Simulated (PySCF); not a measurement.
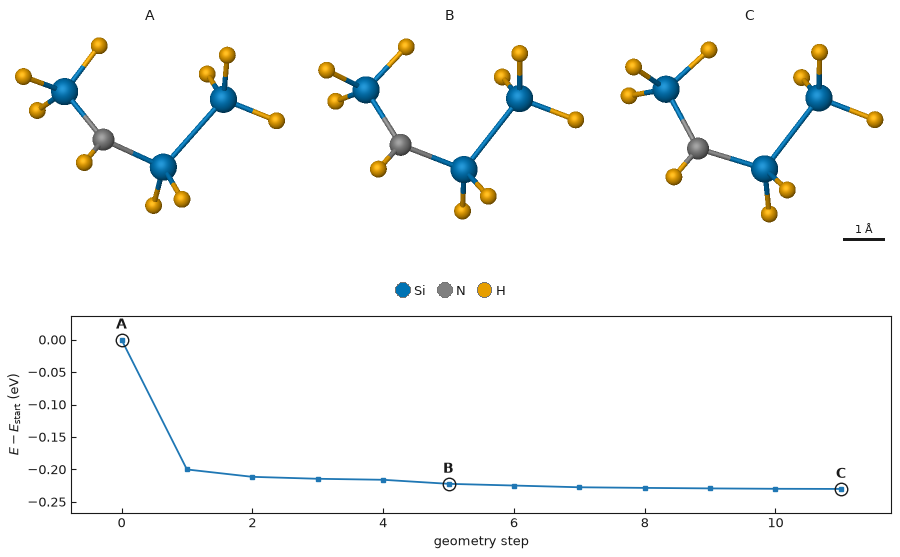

Frames of a relaxation of Si3NH9, marked on the history of the run. The picture is a ball-and-stick view, seen at a tilt.

The start comes from GFN2-xTB. Its atoms were then displaced at random by about 0.01 Å.

Level of theory: PySCF 2.14.0, density-fitted response routines, PBE0-D3(BJ)/def2-SVP geometry optimisation, gas phase. 

### What happens along the run?

The largest move after the best rigid fit is that of an H atom, 0.63 Å. Largest moves by element: H 0.63 Å, N 0.34 Å, Si 0.12 Å. Near-neighbour distances that change, for instance: H–Si 1.432 → 1.497 Å, H–Si 1.449 → 1.501 Å, N–Si 1.699 → 1.739 Å, H–N 0.987 → 1.018 Å. Bond angles that change, for instance: N–Si–H 103.5° → 110.2°, Si–Si–H 113.5° → 108.6°, Si–Si–H 112.5° → 107.8°. Among other motions, groups turn about N–Si by about 30°, N–Si by about 30°. The energy falls by 0.230 eV in 11 geometry steps. From step 0 to 5: an H atom moves most (0.26 Å), energy −0.222 eV. From step 5 to 11: an H atom moves most (0.41 Å), energy −0.008 eV.

Cost: the PBE0-D3(BJ)/def2-SVP geometry optimisation behind this (13 atoms in its input) took 44 s (wall time) on one thread of Arm Neoverse V2, with a peak memory of 0.47 GiB. The host was shared with other jobs, which can slow a run.
